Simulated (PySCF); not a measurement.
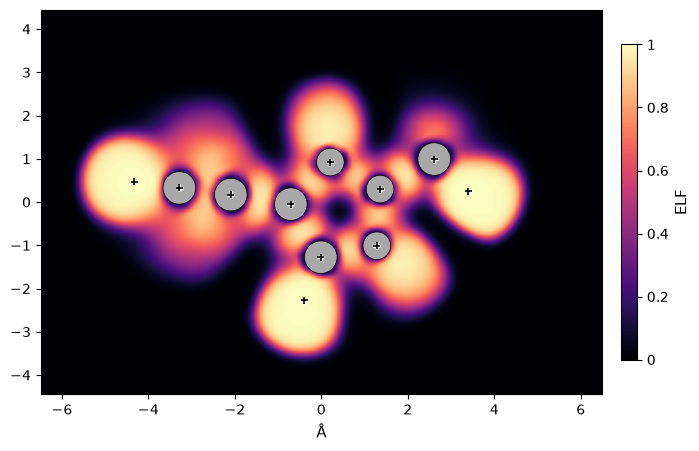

The electron localisation function on a plane through atoms (crosses mark nuclei in the plane; grey discs cover the cores).

Method: PBE0/pcSseg-1, SCF density, gas phase, non-relativistic (PySCF).

Candidates:
A. C4H7BO2Si (SMILES OB(O)C1=CC=C[SiH2]1)
B. C7H9PS (SMILES C#CCP1(=S)CC=CC1)
C. C5H5N3 (SMILES C#Cc1cnn(C)n1)

Q: Which system is this?

A: Candidate C: C5H5N3 on the plane of atoms N5, N6 and C7, which holds C, N and H. C–C (1.20 Å): the ELF peaks at about 0.85 between the atoms (a short, multiple covalent bond). N–N (1.31 Å): the ELF peaks at about 0.90 between the atoms; localised, covalent bonding.

Timing: 3 timed runs behind this (PBE0/pcSseg-1 NMR shielding; inputs of 13 to 18 atoms) took 22 to 78 s of wall time each, on one thread of Arm Neoverse N1 or Arm Neoverse V2. The hosts were shared with other jobs.
